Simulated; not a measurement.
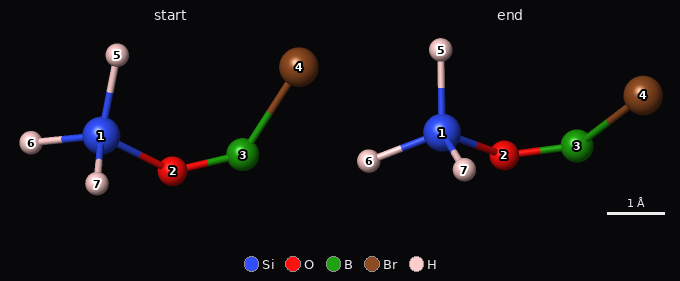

The structure of BSiH$_{3}$OBr (multiplicity 2) before (left) and after (right) a relaxation, at one scale.

A ball-and-stick model, seen at a tilt.

The start comes from PBE-D4/def2-SVP.

All numbers below come from UKS PBE0-D4/def2-TZVP. (force threshold 0.005 eV/Å; at most 150 steps)

**What changed between the two?**

The largest move after the best rigid fit is that of Br4, 0.73 Å. Largest moves by element: Br 0.73 Å, H 0.55 Å, O 0.43 Å, B 0.22 Å, Si 0.09 Å. Among the contacts that change: Si1–O2 1.717 → 1.677 Å, Si1–H5 1.499 → 1.480 Å, O2–B3 1.328 → 1.316 Å, B3–Br4 1.943 → 1.934 Å. Bond angles that change, for instance: Si1–O2–B3 139.2° → 135.5°. Among other motions, groups turn about Si1–O2 by about 45°. After 24 accepted moves (28 points after the start) the energy has fallen by 4.56 kJ/mol. The largest force component goes from 0.63 to 0.0013 eV/Å. The line search rejected the trial steps at points 14, 15, 25, 27 of the run, counted from 0. The forces were under the threshold at step 6 (counted from 0), but the run went on from there. The run took about 4 core-minutes on a shared host.

Hardware used: 4 threads of Intel Xeon 6975P-C. The machine was shared with other jobs. The program was a development build.
